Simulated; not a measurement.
Input file:

```
crystal:
  periodic: [false, false, false]
  atoms:
    - {symbol: Cl, position_ang: [-0.181652, -0.365146, -2.196818]}
    - {symbol: H, position_ang: [0.116302, 0.865528, -2.387593]}
    - {symbol: C, position_ang: [0.019036, -0.173850, 1.504617]}
    - {symbol: N, position_ang: [0.118567, 0.039985, 2.626026]}
    - {symbol: H, position_ang: [-0.072254, -0.366417, 0.453866]}
basis:
  gaussian: {orbitals: "def2-TZVPPD.json"}
hamiltonian: {xc: pbe0, dispersion: d4}
output: {orbitals: {seedname: orbitals}}
```

Run with:

```sh
dft run in.yaml --threads 2 --pin off --events-out ev --progress --plain --max-ram 5222MiB
```

Geometry: PBE0-D4/def2-TZVP.

All numbers below come from RKS PBE0-D4/def2-TZVPPD.

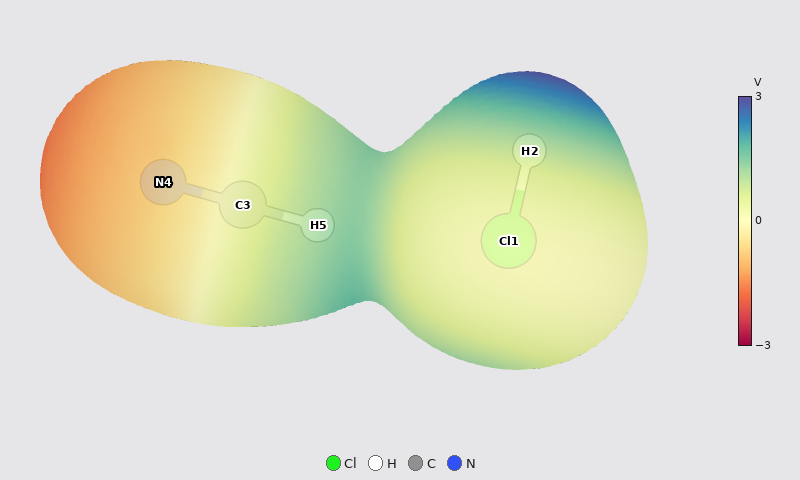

HCl···HCN. The molecular electrostatic potential painted on the density surface at 0.002 e/bohr³, seen across its widest extent; the colour scale runs from red (negative) to blue (positive).

Which sites attract a positive test charge, and which a negative one?

A positive charge is drawn to the negative regions and a negative charge to the positive ones. The most negative region (about −1.7 V, or −39 kcal/mol for a unit charge) lies over N4, the most positive (about +2.9 V, or +67 kcal/mol for a unit charge) over H2. Cl1 shows a σ-hole: about +1.2 V, or +28 kcal/mol for a unit charge at the tip opposite its bond, against about +0.3 V on its flanks. N4 is a likely acceptor of a hydrogen bond.

Time and hardware: the PBE0-D4/def2-TZVPPD run behind this (5 atoms in its input) needed 1.8 s on 2 threads of Intel Xeon Platinum 8259CL. The host was shared, so the time is rough. The program was a development build.
